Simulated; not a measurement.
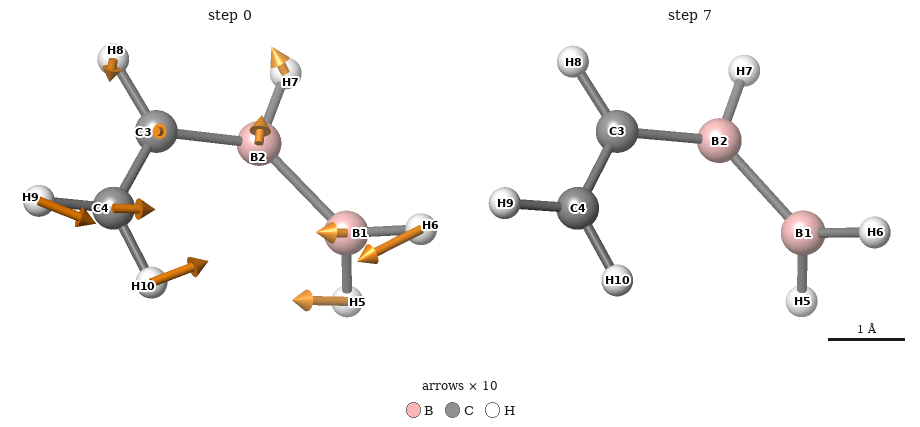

The structure of C2H6B2 before (left) and after (right) a relaxation, at one scale. The orange arrows give the displacements, 10 times their true length.

A ball-and-stick model, seen at a tilt.



Theory: RKS PBE0-D4/def2-TZVP. Set-up: force threshold 0.005 eV/Å; at most 200 steps.

Question: Describe what moved and what it gained.

Answer: The atom that moves furthest after the best rigid fit is H6 (0.10 Å). Largest moves by element: H 0.10 Å, C 0.06 Å, B 0.04 Å. Some distances before and after: B2–H7 1.236 → 1.211 Å, B1–H5 1.223 → 1.201 Å, C3–C4 1.357 → 1.338 Å, C4–H10 1.105 → 1.087 Å. Bond angles that change, for instance: B1–B2–C3 133.5° → 129.8°, B1–B2–H7 109.0° → 112.5°. After 7 geometry steps the energy has fallen by 0.050 eV. Largest force component: 0.59 eV/Å at the start, 0.0046 eV/Å at the end.

The PBE0-D4/def2-TZVP run behind this (10 atoms in its input) took 18 s of wall time on 2 threads of Intel Xeon 6975P-C. The host was shared, so the time is rough. The program was a development build.
